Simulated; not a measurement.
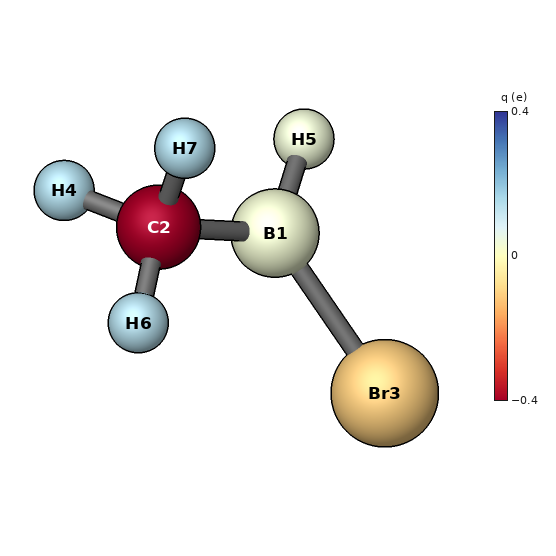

Atoms are coloured by their Mulliken charges. The geometry was computed by an optimisation with PBE0-D4/def2-TZVP. No frequency run is at hand to confirm it as a minimum. Properties computed with RKS PBE0-D4/def2-TZVP.

### Which atom carries the highest charge (most positive or least negative)?

H4, H7 (0.15 e).

### And the lowest?

C2 (−0.40 e).

Give the Mulliken charges atom by atom.

| atom | value (e) |
| --- | --- |
| B1 | 0.03 |
| C2 | −0.40 |
| Br3 | −0.11 |
| H4 | 0.15 |
| H5 | 0.04 |
| H6 | 0.14 |
| H7 | 0.15 |

Mulliken values depend strongly on the basis set and can even reverse the polarity of a bond.

Timing: the PBE0-D4/def2-TZVP run behind this (7 atoms in its input) took 12 s (wall time) on 2 threads of Arm Neoverse V1. The host was shared, and the program was a development build.
